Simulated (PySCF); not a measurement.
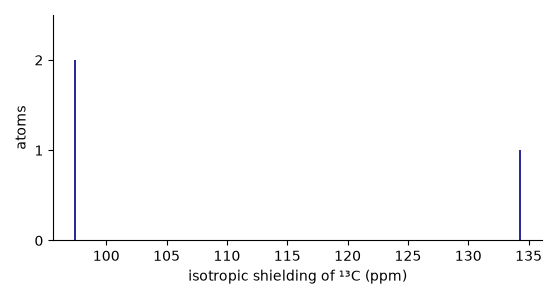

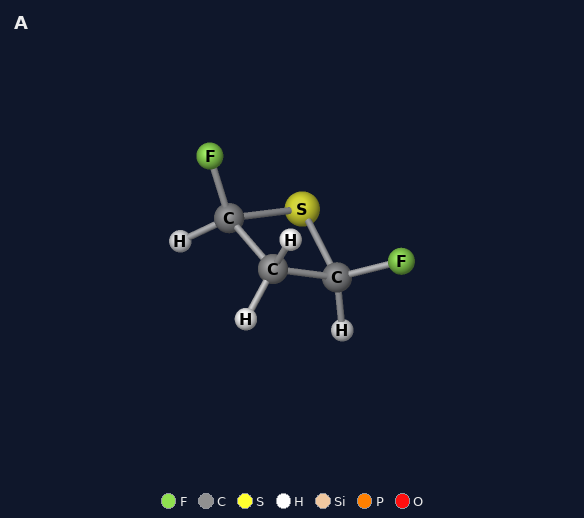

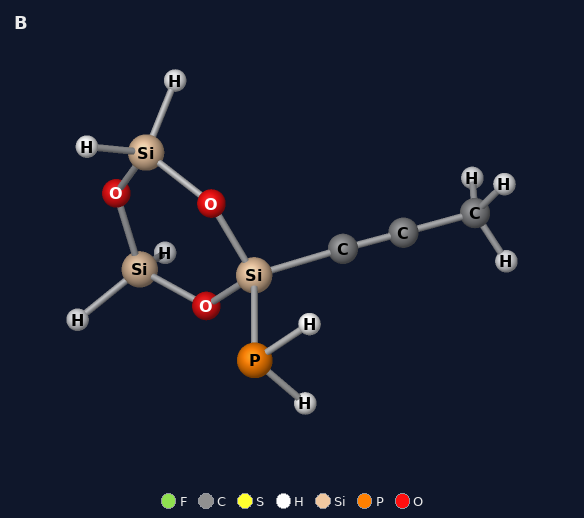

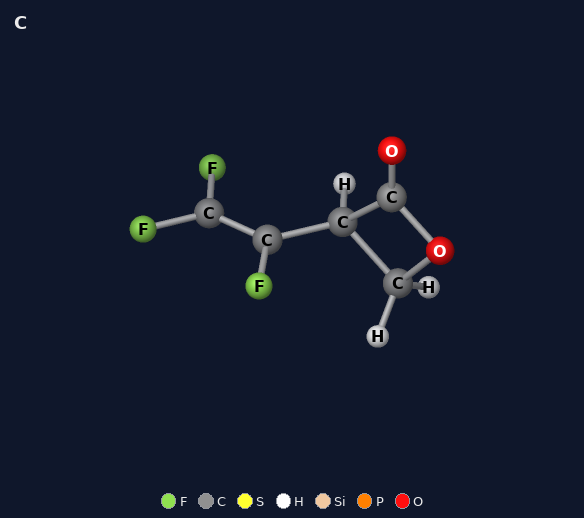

The sticks are computed shieldings of one of the molecules, for one fixed geometry (PBE0-D3(BJ)/def2-SVP) with near-equal lines merged to their mean. Low shielding means a high chemical shift. Method: GIAO PBE0/pcSseg-1 NMR shielding, non-relativistic, IEF-PCM benzene (PySCF 2.14.0).

**Which molecule gives this pattern?**

A, `F[C@@H]1C[C@H](F)S1`. Its 3 C atoms give lines at 97.4 (2 atoms), 134.3 ppm.

Run times: 3 timed runs behind this (PBE0/pcSseg-1 NMR shielding; inputs of 10 to 19 atoms) took 21 s to 2.7 min of wall time each, on one thread of AMD EPYC or Intel Xeon at 2.5 GHz. The hosts were shared, so the times are rough.
